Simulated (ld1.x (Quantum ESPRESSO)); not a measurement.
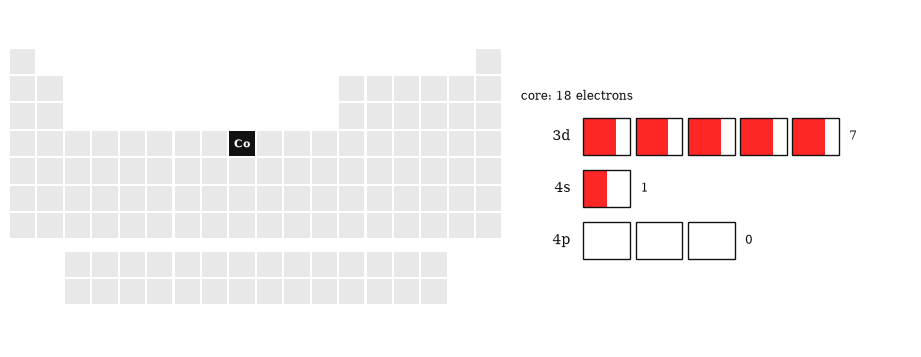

Left, the place of cobalt in the periodic table; right, the valence shells of the reference configuration: a box for each of the 2l + 1 orbitals, shaded by the share of the shell that is filled, with the electron count at the right.

# Pseudopotential generation for Co (part 1 of 2)

System: cobalt (Co, Z = 27), core [Ar], reference valence 3d7 4s1 4p0 (an ion of charge +1), valence charge 9.
Method: TM potential, PBEsol, scalar-relativistic, made with ld1.x (Quantum ESPRESSO) 7.5.

## Input file
```
 &input
   title='Co', zed=27., rel=1, dft='PBESOL', iswitch=3,
   config='[Ar] 3d7 4s1 4p0',
   nld=3, rlderiv=2.45, eminld=-3.0, emaxld=5.0, deld=0.02
 /
 &inputp
   pseudotype=2, tm=.true., lloc=0,
   nlcc=.false.,
   file_pseudopw='Co.UPF', file_wfcaegen='ae.wfc', file_wfcncgen='nc.wfc', file_beta='beta', file_chi='chi'
 /
3
4P  2  1   0.00   0.00  1.80  1.80  0.0
3D  3  2   7.00   0.00  1.75  1.75  0.0
4S  1  0   1.00   0.00  2.25  2.25  0.0
 &test
   configts(1)='3d7 4s1 4p0'
 /
```

## Input of the test run
```
 &input
   title='Co', zed=27., rel=1, dft='PBESOL', iswitch=2,
   config='[Ar] 3d7 4s1 4p0'
 /
 &test
   file_pseudo='Co.UPF', nconf=8,
   configts(1)='3d7 4s1 4p0',
   configts(2)='3d7 4s2 4p0',
   configts(3)='3d7 4s0 4p0',
   configts(4)='3d6 4s0 4p0',
   configts(5)='3d6 4s2 4p0',
   configts(6)='3d8 4s0 4p0',
   configts(7)='3d6 4s2 4p1',
   configts(8)='3d8 4s1 4p0'
 /
```

Hardware: 1 CPU thread, shared host.

Run as:
```bash
ld1.x < Co.in > Co.out
```

## The program's output
```
     Program LD1 v.7.5
     --------------------------- All-electron run ----------------------------

     Co
     scalar relativistic calculation

     atomic number is 27.00
     dft =PBESOL   lsd =0 sic =0 latt =0  beta=0.20 tr2=1.0E-14
     Exchange-correlation= PBESOL
                           (   1   4  10   8   0   0   0)
     mesh =1193 r(mesh) =  99.89935 a.u. xmin = -7.00 dx = 0.01250
     1 Ry =  13.60569312 eV, c = 137.03599908

     n l     nl                  e(Ry)          e(Ha)          e(eV)
     1 0     1S 1( 2.00)      -558.1805      -279.0902     -7594.4321
     2 0     2S 1( 2.00)       -66.6454       -33.3227      -906.7570
     2 1     2P 1( 6.00)       -57.1932       -28.5966      -778.1528
     3 0     3S 1( 2.00)        -8.1556        -4.0778      -110.9631
     3 1     3P 1( 6.00)        -5.4646        -2.7323       -74.3499
     3 2     3D 1( 7.00)        -1.2486        -0.6243       -16.9880
     4 0     4S 1( 1.00)        -0.9377        -0.4688       -12.7579
     4 1     4P 1( 0.00)        -0.5451        -0.2726        -7.4171

     final scf error:  9.4E-15 reached in  30 iterations

     Etot =   -2783.140642 Ry,   -1391.570321 Ha,  -37866.557492 eV

     Ekin =    2818.793404 Ry,    1409.396702 Ha,   38351.638033 eV
     Encl =   -6653.631493 Ry,   -3326.815746 Ha,  -90527.268243 eV
     Eh   =    1167.399559 Ry,     583.699779 Ha,   15883.280149 eV
     Exc  =    -115.702112 Ry,     -57.851056 Ha,   -1574.207431 eV

     normalization and overlap integrals

     s(1S/1S) =  1.000000  <r> =   0.0562  <r2> =    0.0043  r(max) =   0.0366
     s(2S/2S) =  1.000000  <r> =   0.2557  <r2> =    0.0772  r(max) =   0.2131
     s(2P/2P) =  1.000000  <r> =   0.2251  <r2> =    0.0622  r(max) =   0.1723
     s(3S/3S) =  1.000000  <r> =   0.7747  <r2> =    0.6934  r(max) =   0.6731
     s(3P/3P) =  1.000000  <r> =   0.8170  <r2> =    0.7883  r(max) =   0.6816
     s(3D/3D) =  1.000000  <r> =   1.0473  <r2> =    1.4561  r(max) =   0.6648
     s(4S/4S) =  1.000000  <r> =   2.6116  <r2> =    7.8202  r(max) =   2.2071
     s(4P/4P) =  1.000000  <r> =   3.3398  <r2> =   12.9129  r(max) =   2.7296

     ------------------------ End of All-electron run ------------------------

     --------------------- Generating NC pseudopotential ---------------------

      Generating local pot.: lloc=0, matching radius rcloc =   2.2500

      Wfc   4P  rcut= 1.785  Using Troullier-Martins method

      Wfc   3D  rcut= 1.740  Using Troullier-Martins method

     ------------------- End of pseudopotential generation -------------------

     --------------------------- All-electron run ----------------------------

     Co
     scalar relativistic calculation

     atomic number is 27.00
     dft =PBESOL   lsd =0 sic =0 latt =0  beta=0.20 tr2=1.0E-14
     Exchange-correlation= PBESOL
                           (   1   4  10   8   0   0   0)
     mesh =1193 r(mesh) =  99.89935 a.u. xmin = -7.00 dx = 0.01250
     1 Ry =  13.60569312 eV, c = 137.03599908

     n l     nl                  e(Ry)          e(Ha)          e(eV)
     1 0     1S 1( 2.00)      -558.1805      -279.0902     -7594.4321
     2 0     2S 1( 2.00)       -66.6454       -33.3227      -906.7570
     2 1     2P 1( 6.00)       -57.1932       -28.5966      -778.1528
     3 0     3S 1( 2.00)        -8.1556        -4.0778      -110.9631
     3 1     3P 1( 6.00)        -5.4646        -2.7323       -74.3499
     3 2     3D 1( 7.00)        -1.2486        -0.6243       -16.9880
     4 0     4S 1( 1.00)        -0.9377        -0.4688       -12.7579
     4 1     4P 1( 0.00)        -0.5451        -0.2726        -7.4171

     final scf error:  9.4E-15 reached in  30 iterations

     Etot =   -2783.140642 Ry,   -1391.570321 Ha,  -37866.557492 eV

     Ekin =    2818.793404 Ry,    1409.396702 Ha,   38351.638033 eV
     Encl =   -6653.631493 Ry,   -3326.815746 Ha,  -90527.268243 eV
     Eh   =    1167.399559 Ry,     583.699779 Ha,   15883.280149 eV
     Exc  =    -115.702112 Ry,     -57.851056 Ha,   -1574.207431 eV

     normalization and overlap integrals

     s(1S/1S) =  1.000000  <r> =   0.0562  <r2> =    0.0043  r(max) =   0.0366
     s(2S/2S) =  1.000000  <r> =   0.2557  <r2> =    0.0772  r(max) =   0.2131
     s(2P/2P) =  1.000000  <r> =   0.2251  <r2> =    0.0622  r(max) =   0.1723
     s(3S/3S) =  1.000000  <r> =   0.7747  <r2> =    0.6934  r(max) =   0.6731
     s(3P/3P) =  1.000000  <r> =   0.8170  <r2> =    0.7883  r(max) =   0.6816
     s(3D/3D) =  1.000000  <r> =   1.0473  <r2> =    1.4561  r(max) =   0.6648
     s(4S/4S) =  1.000000  <r> =   2.6116  <r2> =    7.8202  r(max) =   2.2071
     s(4P/4P) =  1.000000  <r> =   3.3398  <r2> =   12.9129  r(max) =   2.7296

     ------------------------ End of All-electron run ------------------------

     Computing logarithmic derivative in   2.45452
     Message from routine run_pseudo:
     Warning: convergence not achieved
     Computing logarithmic derivative in   2.45452
     Computing the partial wave expansion
       no projector for channel:   0
     R is outside the sphere for l=    1 j= 0.00
     R is outside the sphere for l=    2 j= 0.00

     ---------------------- Testing the pseudopotential ----------------------

     Co
     scalar relativistic calculation

     atomic number is 27.00   valence charge is  9.00
     dft =PBESOL   lsd =0 sic =0 latt =0  beta=0.20 tr2=1.0E-14
     mesh =1193 r(mesh) =  99.89935 xmin = -7.00 dx = 0.01250

     n l     nl             e AE (Ry)        e PS (Ry)    De AE-PS (Ry)
     3 2     3D   1( 7.00)       -1.24860       -1.24860        0.00000
     1 0     4S   1( 1.00)       -0.93769       -0.93769        0.00000
     2 1     4P   1( 0.00)       -0.54515       -0.54514       -0.00000

     eps = 3.7E-11  iter =201

     Etot =   -2783.140642 Ry,   -1391.570321 Ha,  -37866.557492 eV
     Etotps =   -54.099484 Ry,     -27.049742 Ha,    -736.060976 eV

     Ekin =      78.538526 Ry,      39.269263 Ha,    1068.571087 eV
     Encl =     -78.828849 Ry,     -39.414425 Ha,   -1072.521130 eV
     Ehrt =      47.238471 Ry,      23.619235 Ha,     642.712134 eV
     Ecxc =      -9.311313 Ry,      -4.655657 Ha,    -126.686872 eV
     Epseu=     -91.736318 Ry,     -45.868159 Ha,   -1248.136195 eV

     ---------------------- End of pseudopotential test ----------------------
```

## Output of the test run (extracts)
```
     ---------------------- Testing the pseudopotential ----------------------

     Co
     scalar relativistic calculation

     atomic number is 27.00   valence charge is  9.00
     dft =PBESOL   lsd =0 sic =0 latt =0  beta=0.20 tr2=1.0E-14
     mesh =1193 r(mesh) =  99.89935 xmin = -7.00 dx = 0.01250

     n l     nl             e AE (Ry)        e PS (Ry)    De AE-PS (Ry)
     3 2     3D   1( 7.00)       -1.24860       -1.24860        0.00000
     1 0     4S   1( 1.00)       -0.93769       -0.93769        0.00000
     2 1     4P   1( 0.00)       -0.54515       -0.54514       -0.00000

     eps = 3.1E-11  iter =201

     Etot =   -2783.140642 Ry,   -1391.570321 Ha,  -37866.557492 eV
     Etotps =   -54.099484 Ry,     -27.049742 Ha,    -736.060976 eV

     Ekin =      78.538526 Ry,      39.269263 Ha,    1068.571087 eV
     Encl =     -78.828849 Ry,     -39.414425 Ha,   -1072.521129 eV
     Ehrt =      47.238471 Ry,      23.619235 Ha,     642.712134 eV
     Ecxc =      -9.311313 Ry,      -4.655657 Ha,    -126.686872 eV
     Epseu=     -91.736318 Ry,     -45.868159 Ha,   -1248.136195 eV

     ---------------------- End of pseudopotential test ----------------------

     ---------------------- Testing the pseudopotential ----------------------

     Co
     scalar relativistic calculation

     atomic number is 27.00   valence charge is  9.00
     dft =PBESOL   lsd =0 sic =0 latt =0  beta=0.20 tr2=1.0E-14
     mesh =1193 r(mesh) =  99.89935 xmin = -7.00 dx = 0.01250

     n l     nl             e AE (Ry)        e PS (Ry)    De AE-PS (Ry)
     3 2     3D   1( 7.00)       -0.60486       -0.60723        0.00238
     1 0     4S   1( 2.00)       -0.40343       -0.40360        0.00017
     2 1     4P   1( 0.00)       -0.09167       -0.09169        0.00001

     eps = 4.6E-12  iter =201

     Etot =   -2783.805460 Ry,   -1391.902730 Ha,  -37875.602796 eV
     Etotps =   -54.764562 Ry,     -27.382281 Ha,    -745.109826 eV
     dEtot_ae =      -0.664818 Ry
     dEtot_ps =      -0.665078 Ry,   Delta E=       0.000261 Ry

     Ekin =      77.792392 Ry,      38.896196 Ha,    1058.419413 eV
     Encl =     -84.943567 Ry,     -42.471784 Ha,   -1155.716109 eV
     Ehrt =      52.645158 Ry,      26.322579 Ha,     716.273868 eV
     Ecxc =      -9.686015 Ry,      -4.843008 Ha,    -131.784954 eV
     Epseu=     -90.572530 Ry,     -45.286265 Ha,   -1232.302043 eV

     ---------------------- End of pseudopotential test ----------------------

     ---------------------- Testing the pseudopotential ----------------------

     Co
     scalar relativistic calculation

     atomic number is 27.00   valence charge is  9.00
     dft =PBESOL   lsd =0 sic =0 latt =0  beta=0.20 tr2=1.0E-14
     mesh =1193 r(mesh) =  99.89935 xmin = -7.00 dx = 0.01250

     n l     nl             e AE (Ry)        e PS (Ry)    De AE-PS (Ry)
     3 2     3D   1( 7.00)       -1.98701       -1.98291       -0.00410
     1 0     4S   1( 0.00)       -1.52376       -1.51791       -0.00585  !
     2 1     4P   1( 0.00)       -1.06215       -1.05735       -0.00479

     eps = 3.5E-16  iter =  7

     Etot =   -2781.913433 Ry,   -1390.956717 Ha,  -37849.860468 eV
     Etotps =   -52.874090 Ry,     -26.437045 Ha,    -719.388641 eV
     dEtot_ae =       1.227209 Ry
     dEtot_ps =       1.225394 Ry,   Delta E=       0.001815 Ry

     Ekin =      79.570475 Ry,      39.785238 Ha,    1082.611468 eV
     Encl =     -71.769852 Ry,     -35.884926 Ha,    -976.478578 eV
     Ehrt =      41.689590 Ry,      20.844795 Ha,     567.215761 eV
     Ecxc =      -8.940883 Ry,      -4.470442 Ha,    -121.646916 eV
     Epseu=     -93.423420 Ry,     -46.711710 Ha,   -1271.090376 eV

     ---------------------- End of pseudopotential test ----------------------

     ---------------------- Testing the pseudopotential ----------------------

     Co
     scalar relativistic calculation

     atomic number is 27.00   valence charge is  9.00
     dft =PBESOL   lsd =0 sic =0 latt =0  beta=0.20 tr2=1.0E-14
     mesh =1193 r(mesh) =  99.89935 xmin = -7.00 dx = 0.01250

     n l     nl             e AE (Ry)        e PS (Ry)    De AE-PS (Ry)
     3 2     3D   1( 6.00)       -3.31702       -3.35894        0.04192  !
     1 0     4S   1( 0.00)       -2.36080       -2.35428       -0.00653  !
     2 1     4P   1( 0.00)       -1.80280       -1.79360       -0.00920  !

     eps = 9.6E-15  iter =  7

     Etot =   -2779.279464 Ry,   -1389.639732 Ha,  -37814.023495 eV
     Etotps =   -50.221417 Ry,     -25.110708 Ha,    -683.297184 eV
     dEtot_ae =       3.861178 Ry
     dEtot_ps =       3.878067 Ry,   Delta E=      -0.016890 Ry

     Ekin =      73.118189 Ry,      36.559094 Ha,     994.823636 eV
     Encl =     -62.099988 Ry,     -31.049994 Ha,    -844.913380 eV
     Ehrt =      32.391070 Ry,      16.195535 Ha,     440.702956 eV
     Ecxc =      -7.742737 Ry,      -3.871368 Ha,    -105.345300 eV
     Epseu=     -85.887950 Ry,     -42.943975 Ha,   -1168.565096 eV

     ---------------------- End of pseudopotential test ----------------------

     ---------------------- Testing the pseudopotential ----------------------

     Co
     scalar relativistic calculation

     atomic number is 27.00   valence charge is  9.00
     dft =PBESOL   lsd =0 sic =0 latt =0  beta=0.20 tr2=1.0E-14
     mesh =1193 r(mesh) =  99.89935 xmin = -7.00 dx = 0.01250

     n l     nl             e AE (Ry)        e PS (Ry)    De AE-PS (Ry)
     3 2     3D   1( 6.00)       -1.67709       -1.71386        0.03677  !
     1 0     4S   1( 2.00)       -1.06994       -1.06925       -0.00069
     2 1     4P   1( 0.00)       -0.63440       -0.63302       -0.00138

     eps = 2.1E-13  iter =201

     Etot =   -2782.687489 Ry,   -1391.343744 Ha,  -37860.392029 eV
     Etotps =   -53.627214 Ry,     -26.813607 Ha,    -729.635423 eV
     dEtot_ae =       0.453153 Ry
     dEtot_ps =       0.472269 Ry,   Delta E=      -0.019116 Ry

     Ekin =      71.940945 Ry,      35.970472 Ha,     978.806415 eV
     Encl =     -77.183686 Ry,     -38.591843 Ha,   -1050.137547 eV
     Ehrt =      43.832558 Ry,      21.916279 Ha,     596.372338 eV
     Ecxc =      -8.683644 Ry,      -4.341822 Ha,    -118.146991 eV
     Epseu=     -83.533388 Ry,     -41.766694 Ha,   -1136.529637 eV

     ---------------------- End of pseudopotential test ----------------------

     ---------------------- Testing the pseudopotential ----------------------

     Co
     scalar relativistic calculation

     atomic number is 27.00   valence charge is  9.00
     dft =PBESOL   lsd =0 sic =0 latt =0  beta=0.20 tr2=1.0E-14
     mesh =1193 r(mesh) =  99.89935 xmin = -7.00 dx = 0.01250

     n l     nl             e AE (Ry)        e PS (Ry)    De AE-PS (Ry)
     3 2     3D   1( 8.00)       -0.89828       -0.87194       -0.02633  !
     1 0     4S   1( 0.00)       -0.81196       -0.81628        0.00432
     2 1     4P   1( 0.00)       -0.45747       -0.46067        0.00320

     eps = 3.9E-16  iter =  9

     Etot =   -2783.333427 Ry,   -1391.666714 Ha,  -37869.180467 eV
     Etotps =   -54.275526 Ry,     -27.137763 Ha,    -738.456150 eV
     dEtot_ae =      -0.192785 Ry
     dEtot_ps =      -0.176042 Ry,   Delta E=      -0.016743 Ry

     Ekin =      83.294450 Ry,      41.647225 Ha,    1133.278730 eV
     Encl =     -80.480382 Ry,     -40.240191 Ha,   -1094.991375 eV
     Ehrt =      50.281673 Ry,      25.140836 Ha,     684.117010 eV
     Ecxc =      -9.850007 Ry,      -4.925004 Ha,    -134.016175 eV
     Epseu=     -97.521260 Ry,     -48.760630 Ha,   -1326.844340 eV

     ---------------------- End of pseudopotential test ----------------------
```

(Continued in part 2.) Outcome of the run: generated, with a ghost state.

The calculation behind this needed 2.2 s (wall time) on one thread (processor not recorded).
